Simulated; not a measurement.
# BHCl3F: molecular dynamics (part 1 of 3)

BHCl3F, computed with RKS CAM-B3LYP-D4/6-31G*.

It belongs to a series of runs on one base structure; here: dynamics from the highest image of the converged band. Figures and captions count atoms from 1; the log counts them from 0 in places.

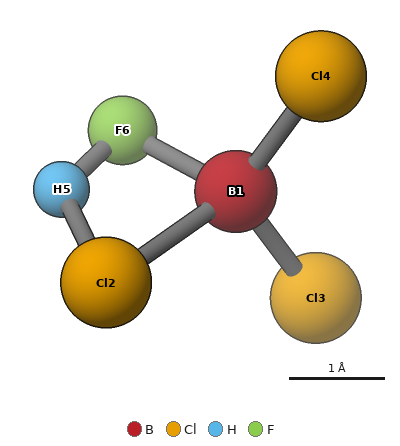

The starting structure (ball-and-stick view, seen at a tilt; atoms are numbered from 1 in the order of the input). Bond lengths as drawn: B–Cl 1.76 to 2.03 Å, B–F 1.53 Å, Cl–H 1.57 Å and F–H 1.17 Å.

The input
```yaml
crystal:
  periodic: [false, false, false]
  atoms:
    - { symbol: B, position_ang: [-0.264792, 0.300562, -0.197469] }
    - { symbol: Cl, position_ang: [1.683704, -0.281193, -0.167976] }
    - { symbol: Cl, position_ang: [-1.035603, -0.088671, -1.735255] }
    - { symbol: Cl, position_ang: [-0.480764, 1.889067, 0.537736] }
    - { symbol: H, position_ang: [0.620019, -1.012643, 0.731138] }
    - { symbol: F, position_ang: [-0.522464, -0.807122, 0.831827] }
basis:
  gaussian: { orbitals: "6-31G*" }
hamiltonian:
  xc: cam_b3lyp
  dispersion: d4
md:
  timestep: 0.5
  n_steps: 200
  ensemble: nve
  temperature: 300.0
  initial_velocities: maxwell_boltzmann
  seed: 7305
```

Run on 2 threads of Arm Neoverse V2, 24 GiB of memory available, shared host.

Launched with:
```bash
dft run input.yaml --threads 2 --pin off --max-ram 3072MiB --backend cpu --events-out ev --progress --plain --runs-dir out
```

What the program printed
```
Engine: dft, aarch64-unknown-linux-gnu
Functional definition: CAM-B3LYP
  parameter alpha = 0.19
  parameter beta = 0.46
  parameter omega = 0.33/bohr
  parameter ac = 0.81
  exchange = (1 - alpha - beta)*b88_x + beta*b88_x_sr(omega) + alpha*exact_x + beta*exact_x_lr(omega)
  correlation = (1 - ac)*vwn5_c + ac*lyp_c
905 factors; integrals over basis functions are off by at most 5.4e-4 eV
265 factors; integrals over basis functions are off by at most 1.2e-6 eV
mean field evaluation 1: about -40976.5352 eV, gradient 2.7e1 eV
mean field evaluation 2: about -40976.5758 eV, gradient 3.0e1 eV
mean field evaluation 4: about -40978.2150 eV, gradient 1.2e0 eV
mean field evaluation 8: about -40978.2353 eV, gradient 1.0e-2 eV
mean field -40978.23531016 eV, -1505.9223716027 hartree, gradient 4.2e-5 eV, S^2 0.000000; 0 other end points of the search recorded, 0 dependent functions left out
the calculation of the forces begins
reference -40978.23540722 eV, -1505.9223751696 hartree; 33, 33 occupied and 56, 56 virtual orbitals, 905 factors
md step     0: t =     0.00 fs  T =   300.0 K  F+E_penalty+E_count = -40978.40069587 eV  E_kin = 0.155112 eV  conserved = -40978.24558387 eV  (25 SCF iters)
these checks for a lower state are left out or cut short: starts, cluster_reference, orbital_swaps, neighbouring_geometries, increment
905 factors; integrals over basis functions are off by at most 5.5e-4 eV
265 factors; integrals over basis functions are off by at most 1.2e-6 eV
mean field evaluation 16: about -40978.2174 eV, gradient 1.7e-3 eV
mean field -40978.23458099 eV, -1505.9223448064 hartree, gradient 8.7e-6 eV, S^2 0.000000; 0 other end points of the search recorded, 0 dependent functions left out
the calculation of the forces begins
reference -40978.23467800 eV, -1505.9223483713 hartree; 33, 33 occupied and 56, 56 virtual orbitals, 905 factors
md step     1: t =     0.50 fs  T =   298.5 K  F+E_penalty+E_count = -40978.39991104 eV  E_kin = 0.154327 eV  conserved = -40978.24558414 eV  (31 SCF iters, 3 dispersion substeps)
[... from here on the SCF iterations and repeated set-up lines of each step are left out, up to the last step ...]
md step     2: t =     1.00 fs  T =   294.9 K  F+E_penalty+E_count = -40978.39805767 eV  E_kin = 0.152475 eV  conserved = -40978.24558226 eV  (31 SCF iters, 3 dispersion substeps)
md step     3: t =     1.50 fs  T =   289.3 K  F+E_penalty+E_count = -40978.39518168 eV  E_kin = 0.149604 eV  conserved = -40978.24557744 eV  (31 SCF iters, 3 dispersion substeps)
md step     4: t =     2.00 fs  T =   282.0 K  F+E_penalty+E_count = -40978.39137490 eV  E_kin = 0.145805 eV  conserved = -40978.24556979 eV  (31 SCF iters, 3 dispersion substeps)
md step     5: t =     2.50 fs  T =   273.1 K  F+E_penalty+E_count = -40978.38677372 eV  E_kin = 0.141214 eV  conserved = -40978.24555963 eV  (31 SCF iters, 3 dispersion substeps)
md step     6: t =     3.00 fs  T =   263.1 K  F+E_penalty+E_count = -40978.38155644 eV  E_kin = 0.136009 eV  conserved = -40978.24554716 eV  (31 SCF iters, 3 dispersion substeps)
md step     7: t =     3.50 fs  T =   252.2 K  F+E_penalty+E_count = -40978.37593957 eV  E_kin = 0.130407 eV  conserved = -40978.24553298 eV  (31 SCF iters, 3 dispersion substeps)
md step     8: t =     4.00 fs  T =   241.1 K  F+E_penalty+E_count = -40978.37017063 eV  E_kin = 0.124654 eV  conserved = -40978.24551706 eV  (31 SCF iters, 3 dispersion substeps)
md step     9: t =     4.50 fs  T =   230.2 K  F+E_penalty+E_count = -40978.36452163 eV  E_kin = 0.119022 eV  conserved = -40978.24550008 eV  (31 SCF iters, 3 dispersion substeps)
md step    10: t =     5.00 fs  T =   220.1 K  F+E_penalty+E_count = -40978.35927945 eV  E_kin = 0.113796 eV  conserved = -40978.24548307 eV  (31 SCF iters, 3 dispersion substeps)
md step    11: t =     5.50 fs  T =   211.3 K  F+E_penalty+E_count = -40978.35473388 eV  E_kin = 0.109268 eV  conserved = -40978.24546629 eV  (31 SCF iters, 3 dispersion substeps)
md step    12: t =     6.00 fs  T =   204.5 K  F+E_penalty+E_count = -40978.35116730 eV  E_kin = 0.105717 eV  conserved = -40978.24545058 eV  (31 SCF iters, 3 dispersion substeps)
md step    13: t =     6.50 fs  T =   200.0 K  F+E_penalty+E_count = -40978.34884209 eV  E_kin = 0.103405 eV  conserved = -40978.24543671 eV  (31 SCF iters, 3 dispersion substeps)
md step    14: t =     7.00 fs  T =   198.4 K  F+E_penalty+E_count = -40978.34798916 eV  E_kin = 0.102564 eV  conserved = -40978.24542517 eV  (31 SCF iters, 3 dispersion substeps)
md step    15: t =     7.50 fs  T =   200.0 K  F+E_penalty+E_count = -40978.34879884 eV  E_kin = 0.103382 eV  conserved = -40978.24541647 eV  (31 SCF iters, 3 dispersion substeps)
md step    16: t =     8.00 fs  T =   205.0 K  F+E_penalty+E_count = -40978.35141439 eV  E_kin = 0.106004 eV  conserved = -40978.24541070 eV  (26 SCF iters, 3 dispersion substeps)
md step    17: t =     8.50 fs  T =   213.8 K  F+E_penalty+E_count = -40978.35593085 eV  E_kin = 0.110523 eV  conserved = -40978.24540761 eV  (25 SCF iters, 3 dispersion substeps)
md step    18: t =     9.00 fs  T =   226.3 K  F+E_penalty+E_count = -40978.36239951 eV  E_kin = 0.116993 eV  conserved = -40978.24540651 eV  (31 SCF iters, 3 dispersion substeps)
md step    19: t =     9.50 fs  T =   242.6 K  F+E_penalty+E_count = -40978.37083872 eV  E_kin = 0.125432 eV  conserved = -40978.24540624 eV  (31 SCF iters, 3 dispersion substeps)
md step    20: t =    10.00 fs  T =   262.7 K  F+E_penalty+E_count = -40978.38125077 eV  E_kin = 0.135845 eV  conserved = -40978.24540543 eV  (31 SCF iters, 3 dispersion substeps)
md step    21: t =    10.50 fs  T =   286.7 K  F+E_penalty+E_count = -40978.39364367 eV  E_kin = 0.148240 eV  conserved = -40978.24540377 eV  (31 SCF iters, 3 dispersion substeps)
md step    22: t =    11.00 fs  T =   314.6 K  F+E_penalty+E_count = -40978.40805002 eV  E_kin = 0.162651 eV  conserved = -40978.24539892 eV  (31 SCF iters, 3 dispersion substeps)
md step    23: t =    11.50 fs  T =   346.5 K  F+E_penalty+E_count = -40978.42455072 eV  E_kin = 0.179160 eV  conserved = -40978.24539059 eV  (31 SCF iters, 3 dispersion substeps)
md step    24: t =    12.00 fs  T =   382.8 K  F+E_penalty+E_count = -40978.44328600 eV  E_kin = 0.197908 eV  conserved = -40978.24537828 eV  (31 SCF iters, 3 dispersion substeps)
md step    25: t =    12.50 fs  T =   423.8 K  F+E_penalty+E_count = -40978.46446014 eV  E_kin = 0.219097 eV  conserved = -40978.24536290 eV  (31 SCF iters, 3 dispersion substeps)
md step    26: t =    13.00 fs  T =   470.0 K  F+E_penalty+E_count = -40978.48832949 eV  E_kin = 0.242984 eV  conserved = -40978.24534569 eV  (31 SCF iters, 3 dispersion substeps)
md step    27: t =    13.50 fs  T =   521.9 K  F+E_penalty+E_count = -40978.51517802 eV  E_kin = 0.269847 eV  conserved = -40978.24533099 eV  (31 SCF iters, 3 dispersion substeps)
md step    28: t =    14.00 fs  T =   580.1 K  F+E_penalty+E_count = -40978.54526849 eV  E_kin = 0.299946 eV  conserved = -40978.24532223 eV  (31 SCF iters, 3 dispersion substeps)
md step    29: t =    14.50 fs  T =   644.9 K  F+E_penalty+E_count = -40978.57878394 eV  E_kin = 0.333460 eV  conserved = -40978.24532438 eV  (31 SCF iters, 3 dispersion substeps)
md step    30: t =    15.00 fs  T =   716.4 K  F+E_penalty+E_count = -40978.61575478 eV  E_kin = 0.370413 eV  conserved = -40978.24534222 eV  (31 SCF iters, 3 dispersion substeps)
md step    31: t =    15.50 fs  T =   794.2 K  F+E_penalty+E_count = -40978.65598869 eV  E_kin = 0.410609 eV  conserved = -40978.24538004 eV  (31 SCF iters, 3 dispersion substeps)
md step    32: t =    16.00 fs  T =   877.3 K  F+E_penalty+E_count = -40978.69901611 eV  E_kin = 0.453578 eV  conserved = -40978.24543821 eV  (31 SCF iters, 3 dispersion substeps)
md step    33: t =    16.50 fs  T =   964.3 K  F+E_penalty+E_count = -40978.74408064 eV  E_kin = 0.498567 eV  conserved = -40978.24551336 eV  (26 SCF iters, 3 dispersion substeps)
md step    34: t =    17.00 fs  T =  1053.3 K  F+E_penalty+E_count = -40978.79019162 eV  E_kin = 0.544594 eV  conserved = -40978.24559742 eV  (30 SCF iters, 3 dispersion substeps)
md step    35: t =    17.50 fs  T =  1142.2 K  F+E_penalty+E_count = -40978.83625069 eV  E_kin = 0.590573 eV  conserved = -40978.24567762 eV  (30 SCF iters, 3 dispersion substeps)
md step    36: t =    18.00 fs  T =  1229.1 K  F+E_penalty+E_count = -40978.88123715 eV  E_kin = 0.635496 eV  conserved = -40978.24574163 eV  (30 SCF iters, 3 dispersion substeps)
md step    37: t =    18.50 fs  T =  1312.5 K  F+E_penalty+E_count = -40978.92438555 eV  E_kin = 0.678603 eV  conserved = -40978.24578288 eV  (30 SCF iters, 3 dispersion substeps)
md step    38: t =    19.00 fs  T =  1391.5 K  F+E_penalty+E_count = -40978.96526641 eV  E_kin = 0.719459 eV  conserved = -40978.24580780 eV  (30 SCF iters, 3 dispersion substeps)
md step    39: t =    19.50 fs  T =  1465.7 K  F+E_penalty+E_count = -40979.00368613 eV  E_kin = 0.757851 eV  conserved = -40978.24583497 eV  (30 SCF iters, 3 dispersion substeps)
md step    40: t =    20.00 fs  T =  1534.7 K  F+E_penalty+E_count = -40979.03940989 eV  E_kin = 0.793522 eV  conserved = -40978.24588814 eV  (30 SCF iters, 3 dispersion substeps)
md step    41: t =    20.50 fs  T =  1597.2 K  F+E_penalty+E_count = -40979.07182003 eV  E_kin = 0.825838 eV  conserved = -40978.24598249 eV  (30 SCF iters, 3 dispersion substeps)
md step    42: t =    21.00 fs  T =  1650.9 K  F+E_penalty+E_count = -40979.09970993 eV  E_kin = 0.853597 eV  conserved = -40978.24611265 eV  (30 SCF iters, 3 dispersion substeps)
md step    43: t =    21.50 fs  T =  1692.6 K  F+E_penalty+E_count = -40979.12138509 eV  E_kin = 0.875135 eV  conserved = -40978.24625022 eV  (30 SCF iters, 3 dispersion substeps)
md step    44: t =    22.00 fs  T =  1718.9 K  F+E_penalty+E_count = -40979.13509847 eV  E_kin = 0.888745 eV  conserved = -40978.24635368 eV  (30 SCF iters, 3 dispersion substeps)
md step    45: t =    22.50 fs  T =  1727.7 K  F+E_penalty+E_count = -40979.13966890 eV  E_kin = 0.893284 eV  conserved = -40978.24638521 eV  (30 SCF iters, 3 dispersion substeps)
md step    46: t =    23.00 fs  T =  1718.8 K  F+E_penalty+E_count = -40979.13503827 eV  E_kin = 0.888713 eV  conserved = -40978.24632482 eV  (30 SCF iters, 3 dispersion substeps)
md step    47: t =    23.50 fs  T =  1695.0 K  F+E_penalty+E_count = -40979.12256355 eV  E_kin = 0.876390 eV  conserved = -40978.24617369 eV  (30 SCF iters, 3 dispersion substeps)
md step    48: t =    24.00 fs  T =  1661.4 K  F+E_penalty+E_count = -40979.10497430 eV  E_kin = 0.859021 eV  conserved = -40978.24595336 eV  (30 SCF iters, 3 dispersion substeps)
md step    49: t =    24.50 fs  T =  1625.3 K  F+E_penalty+E_count = -40979.08602932 eV  E_kin = 0.840332 eV  conserved = -40978.24569724 eV  (30 SCF iters, 3 dispersion substeps)
md step    50: t =    25.00 fs  T =  1594.7 K  F+E_penalty+E_count = -40979.06997804 eV  E_kin = 0.824533 eV  conserved = -40978.24544528 eV  (30 SCF iters, 3 dispersion substeps)
md step    51: t =    25.50 fs  T =  1577.6 K  F+E_penalty+E_count = -40979.06092685 eV  E_kin = 0.815690 eV  conserved = -40978.24523710 eV  (26 SCF iters, 3 dispersion substeps)
md step    52: t =    26.00 fs  T =  1580.4 K  F+E_penalty+E_count = -40979.06221473 eV  E_kin = 0.817108 eV  conserved = -40978.24510660 eV  (30 SCF iters, 3 dispersion substeps)
md step    53: t =    26.50 fs  T =  1606.9 K  F+E_penalty+E_count = -40979.07589153 eV  E_kin = 0.830816 eV  conserved = -40978.24507527 eV  (30 SCF iters, 3 dispersion substeps)
md step    54: t =    27.00 fs  T =  1658.0 K  F+E_penalty+E_count = -40979.10238770 eV  E_kin = 0.857239 eV  conserved = -40978.24514838 eV  (31 SCF iters, 3 dispersion substeps)
md step    55: t =    27.50 fs  T =  1731.2 K  F+E_penalty+E_count = -40979.14043573 eV  E_kin = 0.895121 eV  conserved = -40978.24531439 eV  (31 SCF iters, 3 dispersion substeps)
md step    56: t =    28.00 fs  T =  1821.4 K  F+E_penalty+E_count = -40979.18726388 eV  E_kin = 0.941719 eV  conserved = -40978.24554464 eV  (31 SCF iters, 3 dispersion substeps)
md step    57: t =    28.50 fs  T =  1921.0 K  F+E_penalty+E_count = -40979.23904664 eV  E_kin = 0.993248 eV  conserved = -40978.24579907 eV  (31 SCF iters, 3 dispersion substeps)
md step    58: t =    29.00 fs  T =  2022.1 K  F+E_penalty+E_count = -40979.29153461 eV  E_kin = 1.045501 eV  conserved = -40978.24603338 eV  (30 SCF iters, 3 dispersion substeps)
md step    59: t =    29.50 fs  T =  2116.9 K  F+E_penalty+E_count = -40979.34074581 eV  E_kin = 1.094536 eV  conserved = -40978.24620968 eV  (30 SCF iters, 3 dispersion substeps)
md step    60: t =    30.00 fs  T =  2199.6 K  F+E_penalty+E_count = -40979.38356201 eV  E_kin = 1.137256 eV  conserved = -40978.24630595 eV  (30 SCF iters, 3 dispersion substeps)
md step    61: t =    30.50 fs  T =  2266.3 K  F+E_penalty+E_count = -40979.41808168 eV  E_kin = 1.171759 eV  conserved = -40978.24632311 eV  (30 SCF iters, 3 dispersion substeps)
md step    62: t =    31.00 fs  T =  2315.8 K  F+E_penalty+E_count = -40979.44363200 eV  E_kin = 1.197349 eV  conserved = -40978.24628296 eV  (30 SCF iters, 3 dispersion substeps)
md step    63: t =    31.50 fs  T =  2348.4 K  F+E_penalty+E_count = -40979.46045737 eV  E_kin = 1.214237 eV  conserved = -40978.24622019 eV  (30 SCF iters, 3 dispersion substeps)
md step    64: t =    32.00 fs  T =  2365.5 K  F+E_penalty+E_count = -40979.46922091 eV  E_kin = 1.223055 eV  conserved = -40978.24616635 eV  (30 SCF iters, 3 dispersion substeps)
md step    65: t =    32.50 fs  T =  2368.1 K  F+E_penalty+E_count = -40979.47054798 eV  E_kin = 1.224412 eV  conserved = -40978.24613551 eV  (30 SCF iters, 3 dispersion substeps)
md step    66: t =    33.00 fs  T =  2357.1 K  F+E_penalty+E_count = -40979.46481525 eV  E_kin = 1.218695 eV  conserved = -40978.24612045 eV  (30 SCF iters, 3 dispersion substeps)
md step    67: t =    33.50 fs  T =  2332.8 K  F+E_penalty+E_count = -40979.45224777 eV  E_kin = 1.206148 eV  conserved = -40978.24610023 eV  (30 SCF iters, 3 dispersion substeps)
md step    68: t =    34.00 fs  T =  2296.1 K  F+E_penalty+E_count = -40979.43321897 eV  E_kin = 1.187166 eV  conserved = -40978.24605308 eV  (30 SCF iters, 3 dispersion substeps)
md step    69: t =    34.50 fs  T =  2248.6 K  F+E_penalty+E_count = -40979.40856200 eV  E_kin = 1.162594 eV  conserved = -40978.24596756 eV  (26 SCF iters, 3 dispersion substeps)
md step    70: t =    35.00 fs  T =  2193.0 K  F+E_penalty+E_count = -40979.37972898 eV  E_kin = 1.133883 eV  conserved = -40978.24584609 eV  (30 SCF iters, 3 dispersion substeps)
md step    71: t =    35.50 fs  T =  2133.4 K  F+E_penalty+E_count = -40979.34873950 eV  E_kin = 1.103036 eV  conserved = -40978.24570307 eV  (30 SCF iters, 3 dispersion substeps)
md step    72: t =    36.00 fs  T =  2074.1 K  F+E_penalty+E_count = -40979.31795344 eV  E_kin = 1.072396 eV  conserved = -40978.24555739 eV  (30 SCF iters, 3 dispersion substeps)
md step    73: t =    36.50 fs  T =  2019.8 K  F+E_penalty+E_count = -40979.28976151 eV  E_kin = 1.044333 eV  conserved = -40978.24542835 eV  (30 SCF iters, 3 dispersion substeps)
md step    74: t =    37.00 fs  T =  1974.6 K  F+E_penalty+E_count = -40979.26627560 eV  E_kin = 1.020944 eV  conserved = -40978.24533116 eV  (31 SCF iters, 3 dispersion substeps)
md step    75: t =    37.50 fs  T =  1941.4 K  F+E_penalty+E_count = -40979.24908163 eV  E_kin = 1.003807 eV  conserved = -40978.24527463 eV  (31 SCF iters, 3 dispersion substeps)
md step    76: t =    38.00 fs  T =  1922.1 K  F+E_penalty+E_count = -40979.23908736 eV  E_kin = 0.993825 eV  conserved = -40978.24526228 eV  (31 SCF iters, 3 dispersion substeps)
md step    77: t =    38.50 fs  T =  1917.0 K  F+E_penalty+E_count = -40979.23647079 eV  E_kin = 0.991180 eV  conserved = -40978.24529054 eV  (31 SCF iters, 3 dispersion substeps)
md step    78: t =    39.00 fs  T =  1925.2 K  F+E_penalty+E_count = -40979.24073656 eV  E_kin = 0.995387 eV  conserved = -40978.24534976 eV  (31 SCF iters, 3 dispersion substeps)
md step    79: t =    39.50 fs  T =  1944.6 K  F+E_penalty+E_count = -40979.25087361 eV  E_kin = 1.005449 eV  conserved = -40978.24542507 eV  (31 SCF iters, 3 dispersion substeps)
md step    80: t =    40.00 fs  T =  1973.0 K  F+E_penalty+E_count = -40979.26559981 eV  E_kin = 1.020102 eV  conserved = -40978.24549807 eV  (31 SCF iters, 3 dispersion substeps)
md step    81: t =    40.50 fs  T =  2007.8 K  F+E_penalty+E_count = -40979.28365834 eV  E_kin = 1.038107 eV  conserved = -40978.24555114 eV  (31 SCF iters, 3 dispersion substeps)
md step    82: t =    41.00 fs  T =  2047.3 K  F+E_penalty+E_count = -40979.30409631 eV  E_kin = 1.058523 eV  conserved = -40978.24557376 eV  (31 SCF iters, 3 dispersion substeps)
md step    83: t =    41.50 fs  T =  2090.5 K  F+E_penalty+E_count = -40979.32643030 eV  E_kin = 1.080861 eV  conserved = -40978.24556934 eV  (31 SCF iters, 3 dispersion substeps)
md step    84: t =    42.00 fs  T =  2137.3 K  F+E_penalty+E_count = -40979.35060337 eV  E_kin = 1.105046 eV  conserved = -40978.24555717 eV  (31 SCF iters, 3 dispersion substeps)
md step    85: t =    42.50 fs  T =  2187.7 K  F+E_penalty+E_count = -40979.37670034 eV  E_kin = 1.131133 eV  conserved = -40978.24556690 eV  (31 SCF iters, 3 dispersion substeps)
md step    86: t =    43.00 fs  T =  2241.4 K  F+E_penalty+E_count = -40979.40449992 eV  E_kin = 1.158872 eV  conserved = -40978.24562794 eV  (26 SCF iters, 3 dispersion substeps)
```

Time and hardware: the CAM-B3LYP-D4/6-31G* dynamics run behind this (6 atoms in its input) took 8.7 min of wall time on 2 threads of Arm Neoverse V2. The machine was shared with other jobs. The program was a development build.
